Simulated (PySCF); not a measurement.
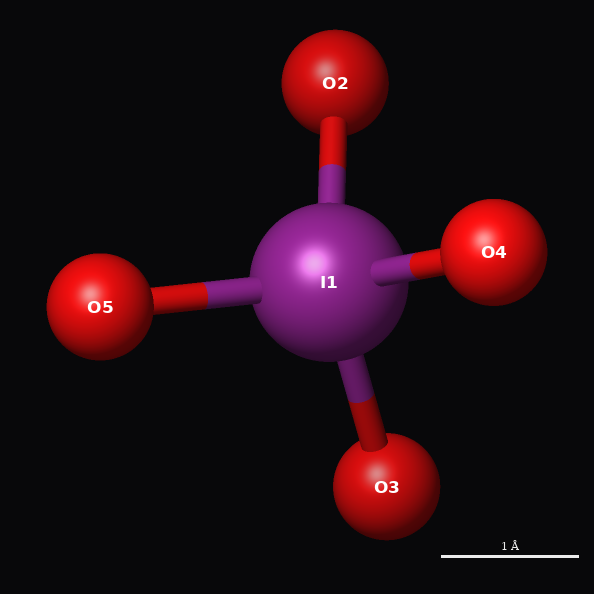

Atoms carry their numbers in the input. State: charge −1, singlet. The geometry was computed by an optimisation with PBE0/def2-SVPD with core potentials.

Q: Describe the coordination of atom 1.

A: I1 has 4 neighbours (O2 at 1.82, O3 at 1.82, O4 at 1.82, O5 at 1.82 Å); the arrangement is tetrahedral.

Time and hardware: the calculation behind this (5 atoms in its input) took 14 s of wall time on 4 threads (processor not recorded).
